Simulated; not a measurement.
# Run report: Mo$_{3}$N$_{4}$, geometry relaxation

- system: Mo$_{3}$N$_{4}$ (Pm-3m, 7 atoms in the cell)
- method: DFT PBE, scalar-relativistic, plane waves, PAW, no spin polarisation

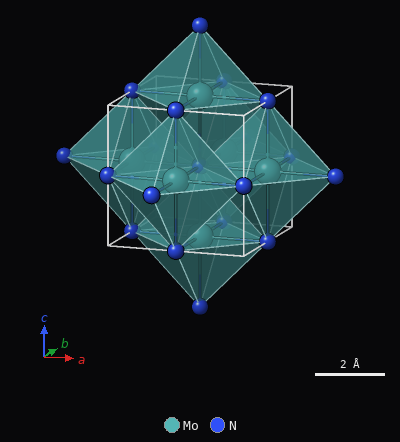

**Figure 1.** The starting structure (polyhedral view of the cell of the calculation, seen slightly off an axis; polyhedra are completed across the faces of the cell). An atom can appear more than once, as a periodic image.

**The input**
```yaml
crystal:
  lattice:
    - [4.2025972217, 0.0, 0.0]
    - [0.0, 4.2025972217, 0.0]
    - [0.0, 0.0, 4.2025972217]
  atoms:
    - { symbol: Mo, position: [0.5, 0.5, 0.0] }
    - { symbol: Mo, position: [0.0, 0.5, 0.5] }
    - { symbol: Mo, position: [0.5, 0.0, 0.5] }
    - { symbol: "N", position: [0.5, 0.5, 0.5] }
    - { symbol: "N", position: [0.5, 0.0, 0.0] }
    - { symbol: "N", position: [0.0, 0.5, 0.0] }
    - { symbol: "N", position: [0.0, 0.0, 0.5] }
basis:
  ecutwfc: 420
kpoints:
  mp_grid: { grid: [8, 8, 8] }
hamiltonian:
  xc: pbe
scf:
  occupations: { method: gaussian, width: 0.1 }
output:
  forces: true
  stress: true
  eigenvalues: true
  write_density: true
  write_potential: true
  elf: true
  volumetric_format: npy
relax:
  adjacent_minimum: "off"
  f_tol: 0.005
  max_steps: 80
  cell: { stress_tol: 0.05 }
```

Hardware: 4 threads of Intel Xeon (Granite Rapids), 32 GiB of memory available, shared host.

Command:
```bash
dft run input.yaml --threads 4 --pin off --max-ram 12288MiB --backend cpu --events-out ev --progress --plain --runs-dir out
```

**The program's output**
```
Engine: dft, x86_64-unknown-linux-gnu
Pseudopotentials: kind: paw
Pseudopotential: Mo, paw, valence charge 14, recommended cutoff 420 eV (normal), Mo.paw
Pseudopotential: N, paw, valence charge 5, recommended cutoff 420 eV (normal), N.paw
Functional definition: PBE
  parameter kappa = 0.804
  parameter beta = 0.06672455060314922
  exchange = pbe_x(kappa = kappa, mu = beta*pi^2/3)
  correlation = pbe_c(beta = beta)
Crystal: 7 atoms, lattice volume = 74.226 Å³
Basis set: ecut = 420 eV, 1419 PW (Γ), exchange–correlation on 60×60×60 points (8 copies of the dense FFT grid, shifted against one another)
Bands: 38, of which v1, the nominal top of the filled ones, is band 31 counted from 1 (30 counted from 0)
Symmetry: 48 space group operations
Space group: Pm-3m (ITA 221), of the structure as read, at distance tolerance 4.2e-5 Å
k-points: 35 of 512
Non-local potential: Mo, projectors of the file, l = 0: 3, l = 1: 2, l = 2: 2, l = 3: 1
Non-local potential: N, projectors of the file, l = 0: 2, l = 1: 2, l = 2: 1
PAW form: soft (Blöchl's): semilocal exchange-correlation on the pseudo side does not see the compensation charge
PAW one-centre angular grid: Mo, 590 points (default); XC on 64 Gauss nodes
PAW one-centre angular grid: N, 110 points (default); XC on 64 Gauss nodes
Initial density: superposition of atomic densities (neutral atoms: chi_scale 0, normalization atom), corrected by the library's trained network
Initial wavefunctions: pseudopotential atomic-orbital guess
Functional: x = pbe(κ = 0.804, μ = 0.2195149727645171), c = pbe(β = 0.06672455060314922)
SCF iter   1: F=—  HF=-16405.030902 eV  |F-HF|=—  |Δ(HF+E_count)|=         —  Δρ=6.15e-3  dr2=1.96e-2  ethr=1.77e-3  ⟨swp⟩=6.5  Hψ=5208  notcnv=0
preconditioner: auto → LDOS  [metal: Δε(μ)=0.009 eV  Ē_g=8.290 eV  σ=0.100 eV  W_gap=0.05  n_scr=26 (ndim 8)  ℏωp=26.6 eV  f_vac=0.018  D(μ)=6.06/eV (n_scr^D=80)  β→1.0]
SCF iter   2: F=—  HF=-16405.031306 eV  |F-HF|=—  |Δ(HF+E_count)|=   4.04e-4  Δρ=2.68e-3  dr2=4.28e-3  ethr=3.17e-5  ⟨swp⟩=2.1  Hψ=2619  notcnv=0
SCF iter   3: F=—  HF=-16405.030185 eV  |F-HF|=—  |Δ(HF+E_count)|=   1.12e-3  Δρ=9.03e-4  dr2=5.20e-4  ethr=6.91e-6  ⟨swp⟩=2.5  Hψ=2493  notcnv=0
SCF iter   4: F=—  HF=-16405.030084 eV  |F-HF|=—  |Δ(HF+E_count)|=   1.01e-4  Δρ=2.19e-4  dr2=4.46e-5  ethr=8.38e-7  ⟨swp⟩=2.0  Hψ=1843  notcnv=0
SCF iter   5: F=—  HF=-16405.030799 eV  |F-HF|=—  |Δ(HF+E_count)|=   7.15e-4  Δρ=4.18e-5  dr2=1.44e-6  ethr=7.19e-8  ⟨swp⟩=2.0  Hψ=1951  notcnv=0
SCF iter   6: F=-16405.030799 eV  HF=-16405.030799 eV  |F-HF|=8.80e-9  |Δ(HF+E_count)|=   1.70e-7  Δρ=6.95e-6  dr2=2.61e-8  ethr=1.61e-10  ⟨swp⟩=11.9  Hψ=10358  notcnv=0
SCF 1 converged in 6 iterations: F = -16405.030799 eV  dr2 = 2.61e-8
  greatest PAW one-centre occupation: 0.998 electrons in one spin orbital (limit 2), on the Mo atom at site 1 (counted from 0), in its partial waves of l = 0
relax step   1: F+E_penalty+E_count = -16405.03079917 eV  Δ(F+E_penalty+E_count) = +0.000e0 eV  max|allowed force component| = 1.225e-29 eV/Å  Δτ_max = 0.0000 Å  P = -0.120 GPa  Ω = 74.226 Å³  (6 SCF iters, dr2 threshold 1.00e-7 eV, accepted)
Crystal: 7 atoms, lattice volume = 74.194 Å³
Initial density: handed on by an earlier stage of this run
Initial wavefunctions: those handed on with the density
iter 1 solved again at ethr=1.98e-8 eV; its pass at ethr=3.10e-3 eV (dr2=1.23e-5 eV) is discarded
SCF iter   1: F=—  HF=-16405.030180 eV  |F-HF|=—  |Δ(HF+E_count)|=         —  Δρ=1.16e-4  dr2=1.09e-5  ethr=1.98e-8  ⟨swp⟩=2.0  Hψ=6475  notcnv=0
preconditioner: auto → LDOS  [metal: Δε(μ)=0.014 eV  Ē_g=8.296 eV  σ=0.100 eV  W_gap=0.08  n_scr=26 (ndim 8)  ℏωp=26.6 eV  f_vac=0.021  D(μ)=6.04/eV (n_scr^D=80)  β→1.0]
SCF iter   2: F=—  HF=-16405.030907 eV  |F-HF|=—  |Δ(HF+E_count)|=   7.27e-4  Δρ=5.24e-5  dr2=1.73e-6  ethr=1.77e-8  ⟨swp⟩=2.0  Hψ=1982  notcnv=0
SCF iter   3: F=—  HF=-16405.030907 eV  |F-HF|=—  |Δ(HF+E_count)|=   2.19e-7  Δρ=1.85e-5  dr2=3.19e-7  ethr=2.79e-9  ⟨swp⟩=2.0  Hψ=1926  notcnv=0
SCF iter   4: F=-16405.030907 eV  HF=-16405.030907 eV  |F-HF|=1.53e-8  |Δ(HF+E_count)|=   5.46e-8  Δρ=6.00e-6  dr2=1.99e-8  ethr=5.82e-11  ⟨swp⟩=7.4  Hψ=9245  notcnv=0
SCF 2 converged in 4 iterations: F = -16405.030907 eV  dr2 = 1.99e-8
  greatest PAW one-centre occupation: 0.998 electrons in one spin orbital (limit 2), on the Mo atom at site 2 (counted from 0), in its partial waves of l = 0
relax step   2: F+E_penalty+E_count = -16405.03090719 eV  Δ(F+E_penalty+E_count) = -1.080e-4 eV  max|allowed force component| = 3.240e-30 eV/Å  Δτ_max = 0.0000 Å  P = +0.016 GPa  Ω = 74.194 Å³  energy of the carried Pulay correction = +9.778e-5 eV  (4 SCF iters, dr2 threshold 3.61e-8 eV, accepted)
Initial wavefunctions: pseudopotential atomic-orbital guess (no wavefunctions were taken with the density)
iter 1 solved again at ethr=9.27e-8 eV; its pass at ethr=3.10e-3 eV (dr2=5.75e-5 eV) is discarded
SCF iter   1: F=—  HF=-16405.030068 eV  |F-HF|=—  |Δ(HF+E_count)|=         —  Δρ=1.70e-5  dr2=1.21e-7  ethr=9.27e-8  ⟨swp⟩=4.0  Hψ=9485  notcnv=0
preconditioner: auto → LDOS  [metal: Δε(μ)=0.015 eV  Ē_g=8.296 eV  σ=0.100 eV  W_gap=0.08  n_scr=26 (ndim 8)  ℏωp=26.6 eV  f_vac=0.021  D(μ)=6.04/eV (n_scr^D=80)  β→1.0]
SCF iter   2: F=—  HF=-16405.030794 eV  |F-HF|=—  |Δ(HF+E_count)|=   7.26e-4  Δρ=1.87e-5  dr2=2.12e-7  ethr=1.96e-10  ⟨swp⟩=3.0  Hψ=3055  notcnv=0
SCF iter   3: F=—  HF=-16405.030794 eV  |F-HF|=—  |Δ(HF+E_count)|=   1.34e-8  Δρ=9.03e-6  dr2=4.73e-8  ethr=1.96e-10  ⟨swp⟩=2.1  Hψ=1650  notcnv=0
SCF iter   4: F=—  HF=-16405.030794 eV  |F-HF|=—  |Δ(HF+E_count)|=  6.91e-10  Δρ=6.66e-6  dr2=2.79e-8  ethr=7.63e-11  ⟨swp⟩=1.0  Hψ=1330  notcnv=0
SCF iter   5: F=—  HF=-16405.030794 eV  |F-HF|=—  |Δ(HF+E_count)|=   1.20e-9  Δρ=2.42e-6  dr2=3.87e-9  ethr=4.50e-11  ⟨swp⟩=2.1  Hψ=1567  notcnv=0
SCF iter   6: F=—  HF=-16405.030794 eV  |F-HF|=—  |Δ(HF+E_count)|=  2.51e-10  Δρ=3.54e-7  dr2=7.92e-11  ethr=6.23e-12  ⟨swp⟩=2.0  Hψ=1907  notcnv=0
SCF iter   7: F=-16405.030794 eV  HF=-16405.030794 eV  |F-HF|=1.09e-11  |Δ(HF+E_count)|=  3.64e-12  Δρ=8.80e-8  dr2=4.37e-12  ethr=1.00e-12  ⟨swp⟩=6.8  Hψ=6461  notcnv=0
SCF 3 converged in 7 iterations: F = -16405.030794 eV  dr2 = 4.37e-12
relax step   3: F+E_penalty+E_count = -16405.03079428 eV  Δ(F+E_penalty+E_count) = +1.129e-4 eV  max|allowed force component| = 1.117e-29 eV/Å  Δτ_max = 0.0000 Å  P = +0.014 GPa  Ω = 74.194 Å³  stress off target by 1.39e-2 GPa  SCF on the basis re-selected at this cell (its energy is not comparable with the rows above)  (7 SCF iters)
```

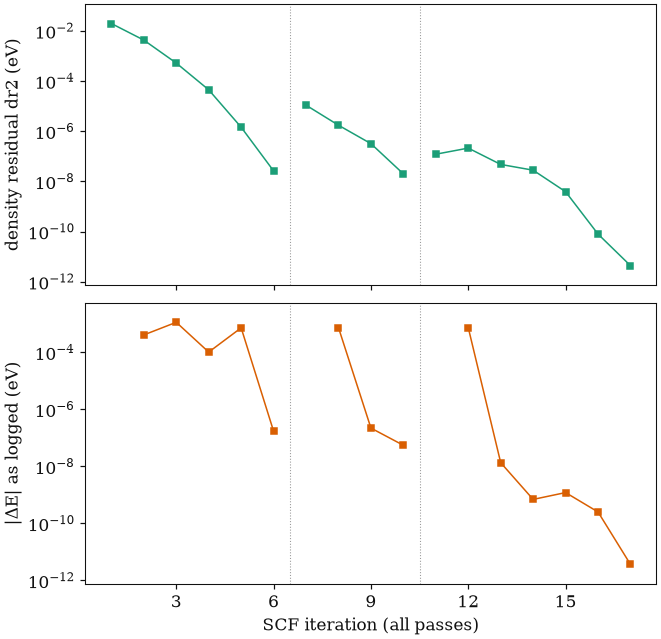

**Figure 2.** Convergence of the self-consistent field: density residual dr2 and size of the energy change against the SCF iteration. The dotted lines part the SCF passes of the relaxation: geometry steps, rejected trials and re-solves on a re-selected basis. The passes take 6, 4 and 7 iterations.

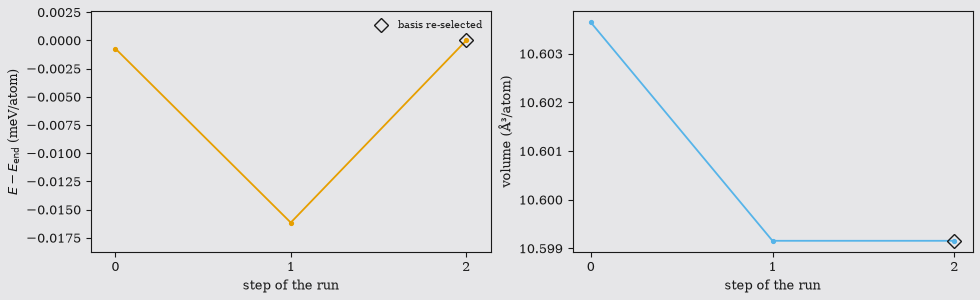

**Figure 3.** Progress of the relaxation, step by step (the first geometry is step 0 here and step 1 in the log). After 1 geometry step the energy has fallen by next to nothing (0.0 meV per atom). All forces vanish by symmetry, so only the cell relaxes. The pressure goes from −0.12 to 0.01 GPa. The atoms keep their places (all moves are under 0.005 Å). The lattice vectors keep their values. The space group stays Pm-3m (No. 221). A last SCF at the same geometry on a re-selected plane-wave basis shifts the energy by +0.0 meV per atom.

```
basis re-selected at this cell: Δ(F+E_penalty+E_count) = +1.129e-4 eV, ΔP = -0.002 GPa vs the last step (what re-selecting the basis moved, of the pressure what is left beyond the Pulay correction that the steps carried, after the strain that the cell walked since its last selection, with what the two solves' SCF thresholds leave and, on support functions, any second-order correction that the steps lacked; it is no measure of the basis error at this ecutwfc). This SCF's stress stands 1.39e-2 GPa from its target on what of the cell is left free (relax.cell.stress_tol is 5.00e-2 GPa) and its largest allowed force component is 1.12e-29 eV/Å (relax.f_tol is 5.00e-3 eV/Å): within both
SCF converged after 7 iterations
Free energy (F): -16405.030794 eV
Harris-Foulkes:  -16405.030794 eV  (|F-HF|=1.09e-11)
Internal energy: -16405.000585 eV  (E = F + TS)
E sigma→0 (E₀):  -16405.015689 eV
Entropy (-TS):   -0.030210 eV (-4.316 meV/atom)
Fermi energy:    17.457186 eV
--- Per-component energies (eV) ---
  E_band       = -215.406429
  E_kinetic    = 1844.172152
  E_local      = -3537.366695  (includes V_loc(G=0)·N_el)
  E_nonlocal   = 607.105690
  E_hartree    = 1183.564891
  E_xc         = -790.266438
  E_vxc        = -992.116225  (∫ρ·V_xc dr)
  E_paw        = -10110.078187  (= ΣΔE_a)
  E_vpaw       = -504.331778  (= ΣTr[D̂ρ^β])
  E_aug_tail   = 0.000624  (compensation charges beyond the density's cutoff)
  E_ewald      = -5602.132620
  E_smearing   = -0.030210  (= −TS)
  E_closure    = 0.000000  (closes the sum)
  Σ components = -16405.030794   (vs F -16405.030794, Δ=0.00e0)
--- Forces (eV/Å), atoms counted from 1 ---
  atom   1  Mo    -0.00000000    -0.00000000     0.00000000
  atom   2  Mo    -0.00000000     0.00000000     0.00000000
  atom   3  Mo    -0.00000000     0.00000000     0.00000000
  atom   4  N     -0.00000000    -0.00000000    -0.00000000
  atom   5  N      0.00000000     0.00000000    -0.00000000
  atom   6  N     -0.00000000     0.00000000    -0.00000000
  atom   7  N      0.00000000    -0.00000000    -0.00000000
  max |Σ_I F_I| component: 1.27e-29 eV/Å
--- Stress (GPa, compression-positive) ---
        0.013912      -0.000000       0.000000
       -0.000000       0.013912      -0.000000
        0.000000      -0.000000       0.013912
  P = ⅓ Tr σ = 0.0139 GPa (0.139 kbar)
--- Band table (eV; the first three rows and the last of 35) ---
  k-point 0: bands = ["-45.0573", "-44.9189", "-44.9189", "-19.4997", "-19.4997", "-19.4997", "-18.9737", "-18.9737", "-18.9737", "-18.8547", "-18.8547", "-18.8547", "-0.7574", "1.1664", "2.0907", "2.0907", "11.8624", "11.8624", "11.8624", "12.6459", "12.6459", "12.6459", "13.9502", "13.9502", "13.9502", "14.7318", "14.7318", "14.7318", "15.9230", "15.9230", "15.9230", "16.6038", "16.6038", "16.6038", "16.9452", "16.9452", "18.3077", "19.3029"]
  k-point 1: bands = ["-45.0527", "-44.9235", "-44.9188", "-19.4883", "-19.4883", "-19.4830", "-18.9776", "-18.9776", "-18.9771", "-18.8813", "-18.8628", "-18.8628", "-0.6541", "1.2566", "2.0997", "2.1961", "11.4757", "11.7736", "11.7736", "12.4363", "12.4363", "12.6865", "13.2140", "13.9878", "14.2314", "14.2314", "14.8590", "14.8590", "15.4362", "15.4362", "15.4574", "16.5148", "17.0065", "17.2219", "17.2219", "17.9865", "18.7271", "19.2690"]
  k-point 2: bands = ["-45.0397", "-44.9365", "-44.9187", "-19.4584", "-19.4584", "-19.4350", "-18.9909", "-18.9909", "-18.9854", "-18.9530", "-18.8809", "-18.8809", "-0.3896", "1.4812", "2.1291", "2.4691", "10.5871", "11.5679", "11.5679", "11.9363", "12.1513", "12.1513", "12.6835", "12.7911", "14.3626", "14.3626", "14.9013", "14.9013", "15.0509", "15.5799", "15.5799", "16.2964", "17.0846", "18.0659", "18.0659", "19.1023", "19.1023", "19.1339"]
  k-point 34: bands = ["-44.9642", "-44.9642", "-44.9642", "-19.9366", "-19.3386", "-19.3386", "-19.3386", "-18.9915", "-18.9915", "-18.7375", "-18.7375", "-18.7375", "1.6700", "3.4934", "3.4934", "3.4934", "8.1362", "8.1362", "8.1362", "9.6921", "10.4214", "10.4214", "10.4214", "10.7114", "10.7114", "10.7114", "15.0762", "15.0762", "18.1179", "18.1179", "18.1179", "18.9763", "18.9763", "18.9763", "19.6788", "19.6788", "20.0264", "23.8584"]
--- Relaxed structure (2 steps of the walk, 2 accepted, 1 SCFs on fresh bases) ---
  F+E_penalty+E_count = -16405.03079428 eV   max|allowed force component| = 1.117e-29 eV/Å   (the final SCF, on the basis selected at the relaxed cell)
  cell:  # Å, volume = 74.1941 Å³
    - [4.202003753196102, -1.2839532962581572e-34, 0.0]
    - [-1.2839532962581572e-34, 4.202003753196102, 6.419766481290786e-35]
    - [0.0, 6.419766481290786e-35, 4.202003753196102]
  atoms:
    - { symbol: Mo, position: [0.5, 0.5, -2.064501395161716e-39] }
    - { symbol: Mo, position: [-1.1854233817373364e-38, 0.5, 0.5] }
    - { symbol: Mo, position: [0.5, 2.5972759487492927e-39, 0.5] }
    - { symbol: N, position: [0.5, 0.5, 0.5] }
    - { symbol: N, position: [0.5, 1.198742745576391e-39, -1.9979045759619e-40] }
    - { symbol: N, position: [-1.5983236607694123e-39, 0.5, 7.325650111854238e-40] }
    - { symbol: N, position: [-6.659681919873001e-40, 2.663872767944566e-40, 0.5] }
```

**Trajectory as extended XYZ (Å, eV, eV/Å), 3 frames, from step=1 to step=3**
```
7
Lattice="4.2026 0.0000 0.0000 0.0000 4.2026 0.0000 0.0000 0.0000 4.2026" Properties=species:S:1:pos:R:3:forces:R:3 step=1 energy=-16405.03080 pressure_GPa=-0.12
Mo    2.1013    2.1013    0.0000    0.0000   0.0000   0.0000
Mo    0.0000    2.1013    2.1013    0.0000   0.0000   0.0000
Mo    2.1013    0.0000    2.1013    0.0000   0.0000   0.0000
N     2.1013    2.1013    2.1013    0.0000   0.0000   0.0000
N     2.1013    0.0000    0.0000    0.0000   0.0000   0.0000
N     0.0000    2.1013    0.0000    0.0000   0.0000   0.0000
N     0.0000    0.0000    2.1013    0.0000   0.0000   0.0000
7
Lattice="4.2020 0.0000 0.0000 0.0000 4.2020 0.0000 0.0000 0.0000 4.2020" Properties=species:S:1:pos:R:3:forces:R:3 step=2 energy=-16405.03091 pressure_GPa=0.02
Mo    2.1010    2.1010    0.0000    0.0000   0.0000   0.0000
Mo    0.0000    2.1010    2.1010    0.0000   0.0000   0.0000
Mo    2.1010    0.0000    2.1010    0.0000   0.0000   0.0000
N     2.1010    2.1010    2.1010    0.0000   0.0000   0.0000
N     2.1010    0.0000    0.0000    0.0000   0.0000   0.0000
N     0.0000    2.1010    0.0000    0.0000   0.0000   0.0000
N     0.0000    0.0000    2.1010    0.0000   0.0000   0.0000
7
Lattice="4.2020 0.0000 0.0000 0.0000 4.2020 0.0000 0.0000 0.0000 4.2020" Properties=species:S:1:pos:R:3:forces:R:3 step=3 energy=-16405.03079 pressure_GPa=0.01
Mo    2.1010    2.1010    0.0000    0.0000   0.0000   0.0000
Mo    0.0000    2.1010    2.1010    0.0000   0.0000   0.0000
Mo    2.1010    0.0000    2.1010    0.0000   0.0000   0.0000
N     2.1010    2.1010    2.1010    0.0000   0.0000   0.0000
N     2.1010    0.0000    0.0000    0.0000   0.0000   0.0000
N     0.0000    2.1010    0.0000    0.0000   0.0000   0.0000
N     0.0000    0.0000    2.1010    0.0000   0.0000   0.0000
```

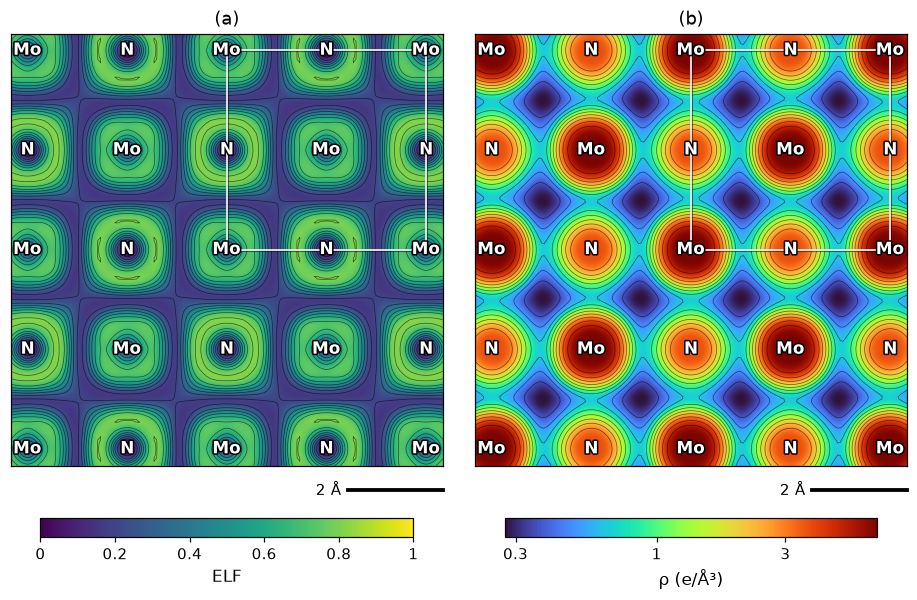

**Figure 4.** (a) electron localisation function; (b) valence charge density (pseudo) on the (001) plane of the conventional cell. Mo–N (2.10 Å): the density is about 0.68 e/Å³ at the midpoint; the ELF peaks at about 0.80 in the valence shell of N, 0.6 Å from its nucleus, and drops to about 0.15 between the two atoms; a polar contact without a shared pair, in a metal. Away from the nuclei the density in this plane falls to 0.27 e/Å³ at its lowest. The strong features right at Mo lie inside the PAW spheres (semicore, d or f shells) and say nothing about bonding. The fields are those of the smooth PAW valence density.

**Key numbers**

```json
{"quantity": "outcome", "value": "converged"}
{"quantity": "space group (tolerance 0.01 Å)", "value": "Pm-3m (221)"}
{"quantity": "electrons treated", "value": "62"}
{"quantity": "free energy", "value": "−16405.0308 eV"}
{"quantity": "Fermi energy", "value": "17.457 eV"}
{"quantity": "gap on the k-point mesh", "value": "none (metallic)"}
{"quantity": "pressure", "value": "0.01 GPa"}
{"quantity": "final volume", "value": "74.19 Å³"}
{"quantity": "largest force (length of the vector) at the end", "value": "under 0.001 eV/Å"}
{"quantity": "final cell", "value": "a = 4.202 Å, b = 4.202 Å, c = 4.202 Å, α = 90.00°, β = 90.00°, γ = 90.00°"}
{"quantity": "wall time", "value": "3.4 s (CPU time 12 s)"}
{"quantity": "peak memory", "value": "0.46 GiB"}
```
